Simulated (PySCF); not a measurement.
# C₄H₉B: NMR shifts, electronic excitations and K edges in gas and solvents

Aim: compute the NMR shifts, electronic excitations and K edges of C₄H₉B (`B1CCCC1`), and see what a dielectric continuum does where one was used.

The runs use PySCF 2.14.0, with density-fitted response routines of our own; the level of theory stands in each step. All values are computed, except where a source is named. Atoms count from 0, in the outputs and in this text.

## (1) Starting geometry

14 atoms, charge 0, multiplicity 1; geometry from: GFN2-xTB.

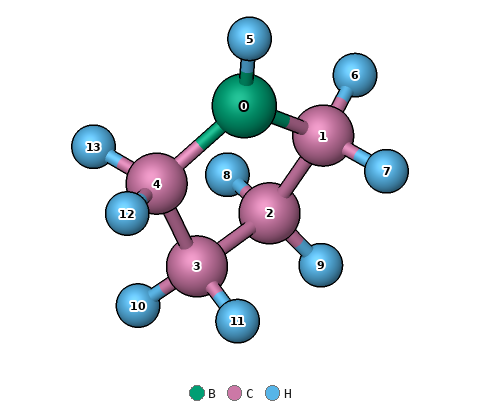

The starting geometry (boron teal, carbon pink, hydrogen blue), atoms numbered; sticks join atoms by distance.

## (2) Geometry optimisation at PBE0-D3(BJ)/def2-SVP

The job: settings as JSON, then the geometry in Å.

```
{"job": {"xc": "PBE0", "basis": "def2-SVP", "d3": "d3bj", "grid": 1, "kind": "geom"}, "charge": 0, "multiplicity": 1}
B     -0.062242     1.405235     0.189869
C     -1.251500     0.456216    -0.213160
C     -0.710489    -0.966187     0.006180
C      0.792020    -0.864579    -0.259702
C      1.209235     0.489668     0.336822
H     -0.112503     2.560127     0.350750
H     -2.203217     0.613828     0.294781
H     -1.456181     0.603205    -1.278930
H     -0.876124    -1.256731     1.045893
H     -1.192623    -1.707471    -0.631803
H      1.342316    -1.704236     0.166902
H      0.971658    -0.854494    -1.336981
H      2.137374     0.860642    -0.098345
H      1.411598     0.364304     1.405559
```

Launch:

```console
$ OMP_NUM_THREADS=1 python probes_run.py task.json out
```

One launch serves the whole session: the jobs run in the order shown.

Standard output:

```text
step   0  E = -182.33119401  max force = 0.024804
step   1  E = -182.33411503  max force = 0.002057
step   2  E = -182.33418673  max force = 0.000935
step   3  E = -182.33421336  max force = 0.000968
step   4  E = -182.33423397  max force = 0.000673
step   5  E = -182.33424787  max force = 0.000484
step   6  E = -182.33425567  max force = 0.000326
optimisation converged
```

It took 75 s on 1 thread, shared host.

Relaxation path:

```tsv
step	energy from step 0 (eV)	largest force component (eV/Å)
0	0.0000	1.2755
1	-0.0795	0.1058
2	-0.0814	0.0481
3	-0.0822	0.0498
4	-0.0827	0.0346
5	-0.0831	0.0249
6	-0.0833	0.0168
```

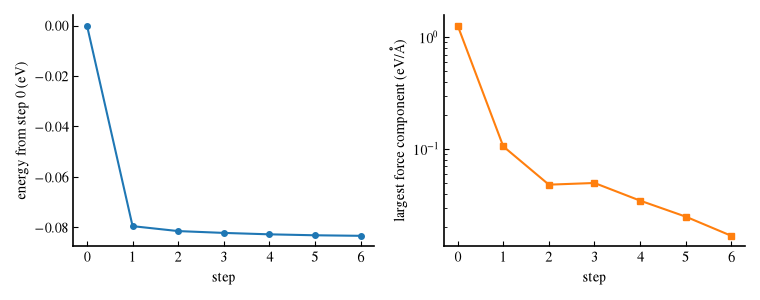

Energy and largest force along the relaxation.

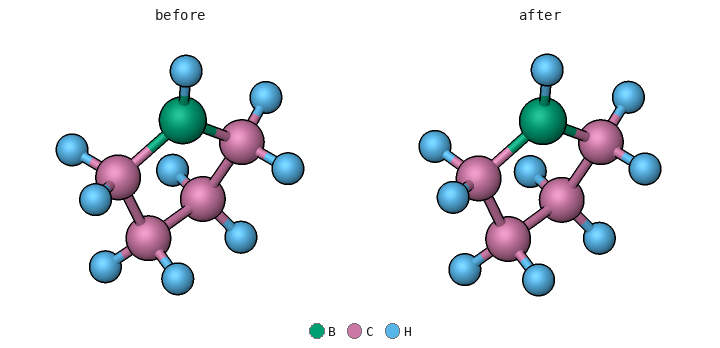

The geometry before (left) and after (right).

Distances of close pairs at the start and the end, largest changes first:

```tsv
bond	before (Å)	after (Å)	change (Å)
B0–H5	1.167	1.211	+0.044
C4–H13	1.095	1.114	+0.019
C1–H7	1.095	1.114	+0.019
C3–H11	1.092	1.105	+0.013
C2–H8	1.092	1.105	+0.013
C2–H9	1.090	1.102	+0.011
C3–H10	1.091	1.102	+0.011
C4–H12	1.090	1.101	+0.010
```

The next job starts from the end point, and lists it.

```tsv
at the end point	value
point group (found at 0.08 Å tolerance)	C2
rotational constants (GHz, main isotopes)	6.911, 6.481, 3.762
dipole moment (D)	0.41
```

## (3) Nuclear shieldings: PBE0/pcSseg-1 in cyclohexane

The job: settings as JSON, then the geometry in Å.

```
{"job": {"kind": "nmr", "xc": "PBE0", "basis": "pcSseg-1", "solvent": "cyclohexane", "pop": true}, "charge": 0, "multiplicity": 1}
B     -0.068492     1.513556     0.198411
C     -1.255921     0.559668    -0.175171
C     -0.693741    -0.855129     0.025937
C      0.807170    -0.734492    -0.259649
C      1.218645     0.626096     0.321521
H     -0.133592     2.711535     0.361084
H     -2.239059     0.755153     0.279456
H     -1.389150     0.762741    -1.262255
H     -0.843192    -1.158302     1.077661
H     -1.184018    -1.623582    -0.593141
H      1.385166    -1.584259     0.137748
H      0.972528    -0.727119    -1.351911
H      2.169281     1.039061    -0.048824
H      1.343843     0.543204     1.425234
```

Method: GIAO PBE0/pcSseg-1 NMR shielding, non-relativistic, IEF-PCM cyclohexane.

Standard output:

```text
coarse grid: 11016 points
cycle   1  E = -182.3542135689  dE =  3.847e-01  |g| = 4.065e-01  |ddm| = 3.100e+00
cycle   2  E = -182.3372877629  dE =  1.693e-02  |g| = 4.903e-01  |ddm| = 7.836e-01
cycle   3  E = -182.4004584880  dE = -6.317e-02  |g| = 3.002e-02  |ddm| = 4.567e-01
cycle   4  E = -182.4006415946  dE = -1.831e-04  |g| = 9.460e-03  |ddm| = 3.411e-02
cycle   5  E = -182.4006583917  dE = -1.680e-05  |g| = 4.699e-03  |ddm| = 1.083e-02
cycle   6  E = -182.4006637842  dE = -5.393e-06  |g| = 1.732e-04  |ddm| = 3.702e-03
final grid: 104392 points
cycle   7  E = -182.4293336010  dE = -2.689e-05  |g| = 7.375e-03  |ddm| = 2.478e-02
cycle   8  E = -182.4293257153  dE =  7.886e-06  |g| = 9.332e-03  |ddm| = 1.416e-02
cycle   9  E = -182.4293481014  dE = -2.239e-05  |g| = 2.481e-04  |ddm| = 7.825e-03
cycle  10  E = -182.4293481142  dE = -1.283e-08  |g| = 9.168e-05  |ddm| = 3.043e-04
cycle  11  E = -182.4293481160  dE = -1.792e-09  |g| = 3.561e-05  |ddm| = 9.676e-05
cycle  12  E = -182.4293481163  dE = -3.038e-10  |g| = 1.854e-06  |ddm| = 3.127e-05
converged SCF energy = -182.4293481163

GIAO shielding tensors (ppm)
atom      isotropic    diamagn.    paramagn.     s11        s22        s33       span
  0 B        8.517     189.902    -181.384    -66.620    -20.685    112.856    179.476
  1 C      149.718     251.756    -102.038    132.788    148.958    167.408     34.620
  2 C      155.397     247.382     -91.984    132.505    160.834    172.852     40.347
  3 C      155.385     247.391     -92.006    132.457    160.841    172.857     40.400
  4 C      149.720     251.821    -102.101    132.776    148.971    167.412     34.636
  5 H       23.361      28.514      -5.153     18.779     24.867     26.436      7.658
  6 H       29.201      29.399      -0.198     24.777     27.711     35.115     10.338
  7 H       30.668      29.587       1.081     25.275     28.947     37.783     12.508
  8 H       29.978      30.873      -0.895     25.170     28.413     36.352     11.182
  9 H       29.248      30.137      -0.889     24.482     27.420     35.842     11.359
 10 H       29.248      30.123      -0.875     24.482     27.420     35.842     11.359
 11 H       29.978      30.851      -0.872     25.171     28.412     36.353     11.182
 12 H       29.201      29.375      -0.174     24.780     27.709     35.114     10.335
 13 H       30.670      29.597       1.073     25.276     28.950     37.783     12.507
```

Run time: 31 s. Hardware: 1 thread, shared host.

The references, computed at this level on geometries of the same kind, shield at (ppm): 1H TMS 31.26, 13C TMS 184.8, 11B BF3·OEt2 101.0. Their shielding less the atom's gives the shift. The references are single molecules in the same continuum. Atoms listed in one row are averaged.

```tsv
atoms	environment	σ (ppm)	δ (ppm)
C1, C4	sp3 CH2 bonded to B	149.7	35.1
C2, C3	sp3 CH2 in a ring	155.4	29.4
H5	hydrogen on a boron bonded to 2 C, in a 5-membered ring	23.36	7.90
H8, H9, H10, H11	hydrogen on an sp3 CH2 in a ring	29.61	1.64
H6, H7, H12, H13	hydrogen on an sp3 CH2 bonded to B	29.93	1.32
B0	boron bonded to 2 C, H, in a 5-membered ring	8.5	92.5
```

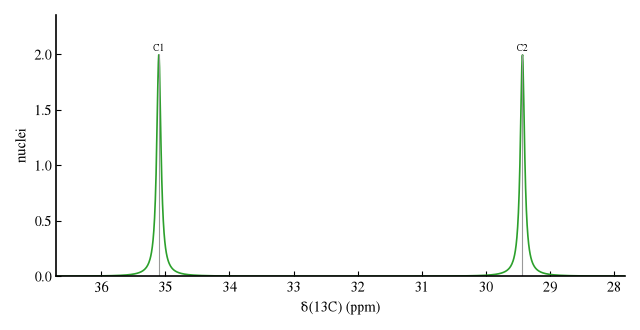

13C lines at the computed shifts, without couplings. Lines are broadened to a width of 0.08 ppm (Lorentzian).

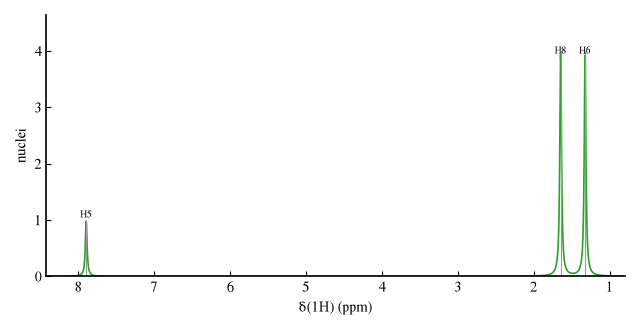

1H lines at the computed shifts, without couplings. Lines are broadened to a width of 0.03 ppm (Lorentzian).

The run also stored atomic charges by several schemes (e):

```tsv
atoms	Mulliken	IAO	Hirshfeld	ESP fit
B0	0.38	0.19	0.17	0.35
C1, C4	-0.48	-0.41	-0.14	-0.22
C2, C3	-0.22	-0.25	-0.07	0.01
```

IAO charges:

B0 0.19; C1 -0.41; C2 -0.25; C3 -0.25; C4 -0.41; H5 0.00; H6 0.15; H7 0.16; H8 0.12; H9 0.13; H10 0.13; H11 0.12; H12 0.15; H13 0.16

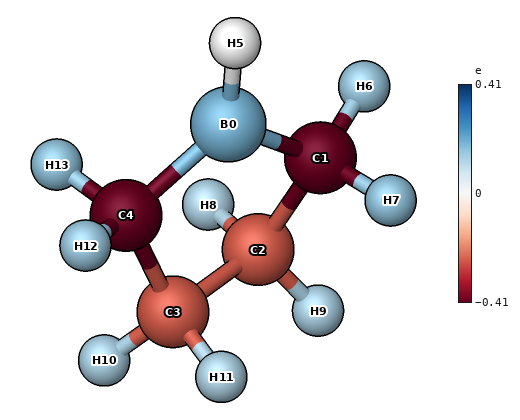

IAO charges, as colours on the atoms.

Mayer bond orders: B0–C1 1.00, C1–C2 1.04, C2–C3 1.02, C3–C4 1.04, C4–B0 1.00.

Ring of atoms B0, C1, C2, C3, C4: NICS(0) -0.2, NICS(1) -3.5, NICS(1)zz -4.0 ppm (means of both faces).

## (4) Nuclear shieldings: PBE0/pcSseg-1 in water

The job, as its differences from that of step 3:

```diff
@@ -1,2 +1,2 @@
-{"job": {"kind": "nmr", "xc": "PBE0", "basis": "pcSseg-1", "solvent": "cyclohexane", "pop": true}, "charge": 0, "multiplicity": 1}
+{"job": {"kind": "nmr", "xc": "PBE0", "basis": "pcSseg-1", "solvent": "water", "pop": false}, "charge": 0, "multiplicity": 1}
 B     -0.068492     1.513556     0.198411
```

Method: GIAO PBE0/pcSseg-1 NMR shielding, non-relativistic, IEF-PCM water.

Standard output:

```text
coarse grid: 11016 points
cycle   1  E = -182.3555572242  dE =  3.835e-01  |g| = 4.040e-01  |ddm| = 3.100e+00
cycle   2  E = -182.3409840919  dE =  1.457e-02  |g| = 4.787e-01  |ddm| = 7.682e-01
cycle   3  E = -182.4013617792  dE = -6.038e-02  |g| = 2.766e-02  |ddm| = 4.359e-01
cycle   4  E = -182.4015168871  dE = -1.551e-04  |g| = 8.887e-03  |ddm| = 3.042e-02
cycle   5  E = -182.4015324559  dE = -1.557e-05  |g| = 4.312e-03  |ddm| = 1.015e-02
cycle   6  E = -182.4015370002  dE = -4.544e-06  |g| = 2.347e-04  |ddm| = 3.275e-03
final grid: 104392 points
cycle   7  E = -182.4302112824  dE = -2.722e-05  |g| = 7.301e-03  |ddm| = 2.476e-02
cycle   8  E = -182.4302043920  dE =  6.890e-06  |g| = 9.062e-03  |ddm| = 1.364e-02
cycle   9  E = -182.4302255224  dE = -2.113e-05  |g| = 2.290e-04  |ddm| = 7.426e-03
cycle  10  E = -182.4302255335  dE = -1.114e-08  |g| = 8.527e-05  |ddm| = 2.769e-04
cycle  11  E = -182.4302255351  dE = -1.558e-09  |g| = 3.424e-05  |ddm| = 9.112e-05
cycle  12  E = -182.4302255354  dE = -2.813e-10  |g| = 2.299e-06  |ddm| = 2.935e-05
converged SCF energy = -182.4302255354

GIAO shielding tensors (ppm)
atom      isotropic    diamagn.    paramagn.     s11        s22        s33       span
  0 B        8.946     189.876    -180.930    -67.225    -18.617    112.680    179.905
  1 C      150.163     251.922    -101.759    133.103    149.518    167.869     34.766
  2 C      155.762     247.540     -91.777    132.685    161.362    173.239     40.554
  3 C      155.750     247.550     -91.800    132.638    161.369    173.243     40.605
  4 C      150.167     251.986    -101.820    133.090    149.537    167.873     34.782
  5 H       23.425      28.659      -5.235     18.771     24.913     26.591      7.820
  6 H       29.212      29.386      -0.174     24.763     27.708     35.165     10.402
  7 H       30.564      29.492       1.071     25.143     28.817     37.731     12.588
  8 H       29.932      30.870      -0.938     25.115     28.350     36.330     11.215
  9 H       29.256      30.164      -0.908     24.471     27.428     35.870     11.399
 10 H       29.256      30.150      -0.893     24.471     27.428     35.870     11.399
 11 H       29.933      30.847      -0.914     25.117     28.350     36.331     11.215
 12 H       29.212      29.361      -0.149     24.766     27.706     35.164     10.398
 13 H       30.565      29.502       1.063     25.144     28.820     37.732     12.587
```

Wall time 26 s (1 thread, shared host).

This run: δ C1 35.3, C2 29.7, B0 92.4, H5 7.81, H8 1.64 ppm (means over like atoms).

## (5) TDDFT and polarisability: CAM-B3LYP/def2-SVPD

The job, as its differences from that of step 4:

```diff
@@ -1,2 +1,2 @@
-{"job": {"kind": "nmr", "xc": "PBE0", "basis": "pcSseg-1", "solvent": "water", "pop": false}, "charge": 0, "multiplicity": 1}
+{"job": {"kind": "uv", "xc": "CAM-B3LYP", "basis": "def2-SVPD", "dynamic": true, "nstates": 6, "ntriplets": 0}, "charge": 0, "multiplicity": 1}
 B     -0.068492     1.513556     0.198411
```

Level: TDDFT CAM-B3LYP/def2-SVPD, vertical, gas phase, core orbitals frozen in the response.

Standard output:

```text
coarse grid: 11016 points
cycle   1  E = -182.3746590693  dE =  5.217e-01  |g| = 3.235e-01  |ddm| = 5.205e+00
cycle   2  E = -182.3847521675  dE = -1.009e-02  |g| = 2.813e-01  |ddm| = 8.860e-01
cycle   3  E = -182.4051117138  dE = -2.036e-02  |g| = 3.080e-02  |ddm| = 3.808e-01
cycle   4  E = -182.4053813122  dE = -2.696e-04  |g| = 8.011e-03  |ddm| = 8.037e-02
cycle   5  E = -182.4053963018  dE = -1.499e-05  |g| = 2.715e-03  |ddm| = 1.767e-02
cycle   6  E = -182.4053981957  dE = -1.894e-06  |g| = 3.418e-04  |ddm| = 4.680e-03
final grid: 104392 points
cycle   7  E = -182.4444780272  dE = -3.166e-05  |g| = 3.333e-03  |ddm| = 6.750e-02
cycle   8  E = -182.4444783916  dE = -3.644e-07  |g| = 3.224e-03  |ddm| = 1.003e-02
cycle   9  E = -182.4444810216  dE = -2.630e-06  |g| = 1.469e-04  |ddm| = 4.111e-03
cycle  10  E = -182.4444810282  dE = -6.593e-09  |g| = 8.068e-05  |ddm| = 6.051e-04
cycle  11  E = -182.4444810299  dE = -1.732e-09  |g| = 1.365e-05  |ddm| = 1.616e-04
cycle  12  E = -182.4444810300  dE = -6.310e-11  |g| = 4.743e-06  |ddm| = 3.611e-05
converged SCF energy = -182.4444810300

Static polarisability (au): isotropic 59.582, principal 52.065 63.081 63.601

Singlet excitations
state   eV       nm        f      main configurations
  1   5.9093    209.8   0.00028   H->L 0.96
  2   6.2929    197.0   0.00299   H-1->L 0.79, H-2->L 0.18
  3   7.5812    163.5   0.03413   H-2->L 0.80, H-1->L 0.18
  4   7.8553    157.8   0.00371   H-3->L 0.98
  5   7.8981    157.0   0.00855   H-4->L 0.97
  6   8.0268    154.5   0.00924   H->L+1 0.93
```

Run time: 63 s. Hardware: 1 thread, shared host.

Frontier orbitals and where they lie:

```tsv
orbital	eV	atoms
HOMO−3	-10.80	C2 28 %, C3 28 %, C1 11 %
HOMO−2	-10.43	C2 18 %, C3 18 %, H8 10 %
HOMO−1	-10.11	B0 24 %, H5 15 %, C4 11 %
HOMO	-9.77	B0 27 %, C1 23 %, C4 23 %
LUMO	0.46	B0 48 %, C4 13 %, C1 13 %
LUMO+1	1.18	B0 46 %, C2 5 %, C3 5 %
LUMO+2	1.99	B0 20 %, C2 14 %, C3 14 %
```

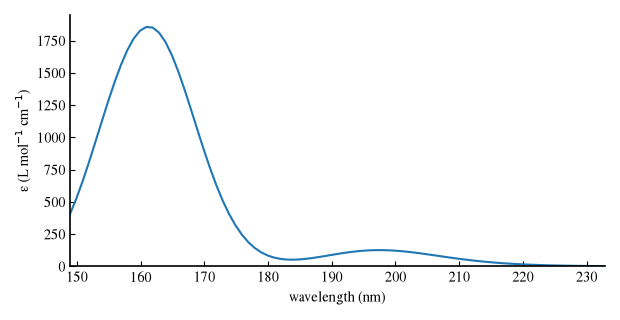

Absorption spectrum: each of the 6 states is a Gaussian band of 0.4 eV half-width at 1/e. Beyond the last state computed it falls off for lack of states.

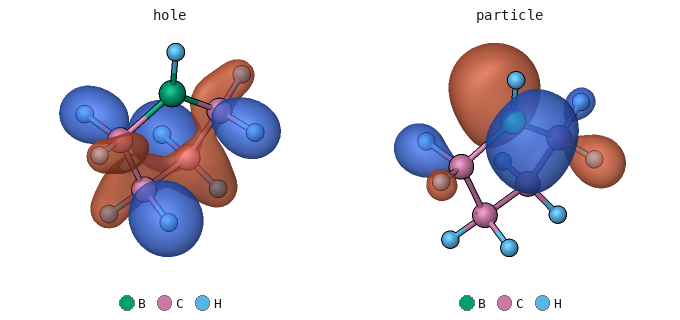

Leading natural transition orbitals of singlet state 3: the electron leaves the hole (left) for the particle orbital (right).

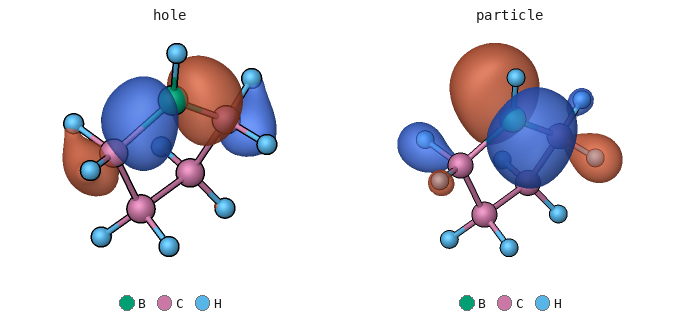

Leading natural transition orbitals of singlet state 1: the electron leaves the hole (left) for the particle orbital (right).

Further results of this job:

```tsv
property	computed
dipole moment (D)	0.38
polarisability (Å³)	8.83
HOMO–LUMO gap (eV)	10.23
−ε(HOMO) (eV)	9.77
C6 with itself (au)	1520
```

The fields below are evaluated on a grid from the run's orbitals.

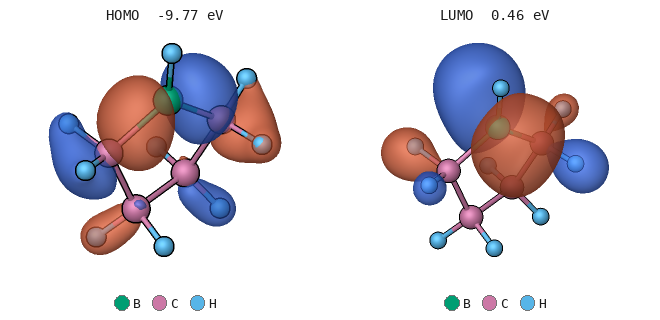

Frontier orbitals at CAM-B3LYP/def2-SVPD; each surface holds 70 % of the orbital's density, blue and red mark the sign.

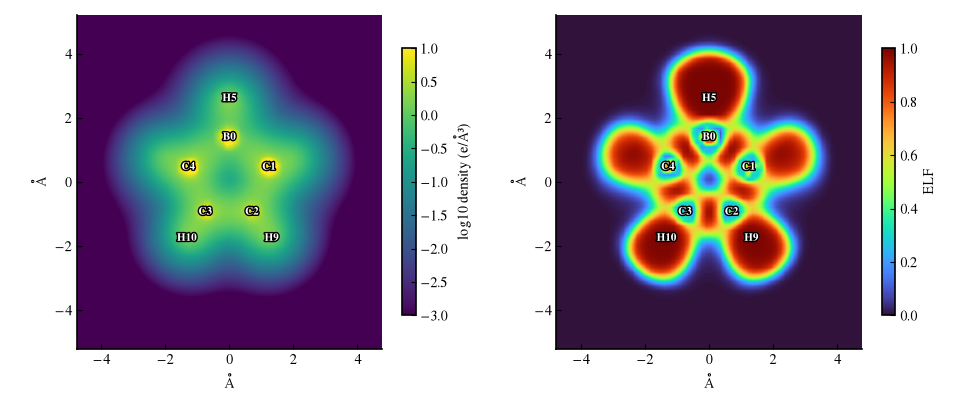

Density (left) and ELF (right) in a plane through or near 8 of the atoms.

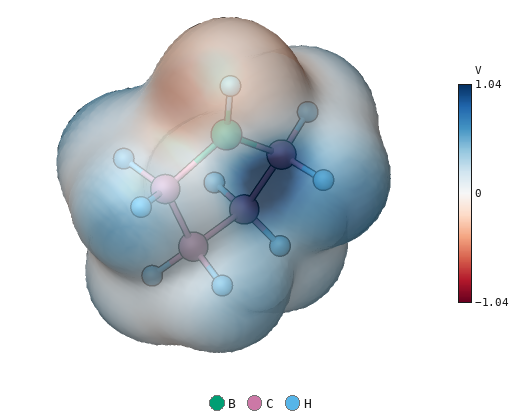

Electrostatic potential on the surface of density 0.002 e/bohr³; red is low, blue high. It runs from -0.33 to 1.04 V.

## (6) Ultraviolet spectrum: CAM-B3LYP/def2-SVPD in cyclohexane

The job, as its differences from that of step 5:

```diff
@@ -1,2 +1,2 @@
-{"job": {"kind": "uv", "xc": "CAM-B3LYP", "basis": "def2-SVPD", "dynamic": true, "nstates": 6, "ntriplets": 0}, "charge": 0, "multiplicity": 1}
+{"job": {"kind": "uv", "xc": "CAM-B3LYP", "basis": "def2-SVPD", "solvent": "cyclohexane", "nstates": 6, "ntriplets": 0}, "charge": 0, "multiplicity": 1}
 B     -0.068492     1.513556     0.198411
```

Method: TDDFT CAM-B3LYP/def2-SVPD, vertical, IEF-PCM cyclohexane (non-equilibrium linear response), core orbitals frozen in the response.

Standard output:

```text
coarse grid: 11016 points
cycle   1  E = -182.3754471970  dE =  5.212e-01  |g| = 3.222e-01  |ddm| = 5.205e+00
cycle   2  E = -182.3858438554  dE = -1.040e-02  |g| = 2.772e-01  |ddm| = 8.832e-01
cycle   3  E = -182.4056486305  dE = -1.980e-02  |g| = 2.985e-02  |ddm| = 3.812e-01
cycle   4  E = -182.4059054588  dE = -2.568e-04  |g| = 7.421e-03  |ddm| = 7.775e-02
cycle   5  E = -182.4059183213  dE = -1.286e-05  |g| = 2.604e-03  |ddm| = 1.625e-02
cycle   6  E = -182.4059200693  dE = -1.748e-06  |g| = 3.167e-04  |ddm| = 4.402e-03
final grid: 104392 points
cycle   7  E = -182.4450018186  dE = -3.171e-05  |g| = 3.320e-03  |ddm| = 6.751e-02
cycle   8  E = -182.4450022461  dE = -4.275e-07  |g| = 3.173e-03  |ddm| = 1.006e-02
cycle   9  E = -182.4450047951  dE = -2.549e-06  |g| = 1.428e-04  |ddm| = 4.086e-03
cycle  10  E = -182.4450048017  dE = -6.604e-09  |g| = 7.529e-05  |ddm| = 6.024e-04
cycle  11  E = -182.4450048032  dE = -1.531e-09  |g| = 1.338e-05  |ddm| = 1.546e-04
cycle  12  E = -182.4450048033  dE = -6.156e-11  |g| = 4.731e-06  |ddm| = 3.539e-05
converged SCF energy = -182.4450048033

Static polarisability (au): isotropic 66.738, principal 58.450 70.663 71.100

Singlet excitations
state   eV       nm        f      main configurations
  1   5.8933    210.4   0.00039   H->L 0.96
  2   6.2951    197.0   0.00370   H-1->L 0.75, H-2->L 0.22
  3   7.5389    164.5   0.04858   H-2->L 0.75, H-1->L 0.22
  4   7.8407    158.1   0.00497   H-3->L 0.97
  5   7.8816    157.3   0.01211   H-4->L 0.97
  6   8.0293    154.4   0.01109   H->L+1 0.92
```

Wall time 47 s (1 thread, shared host).

This run: HOMO -9.71 eV, LUMO 0.52 eV; lowest singlet 5.89 eV.

(Continued in part 2 of 2.)
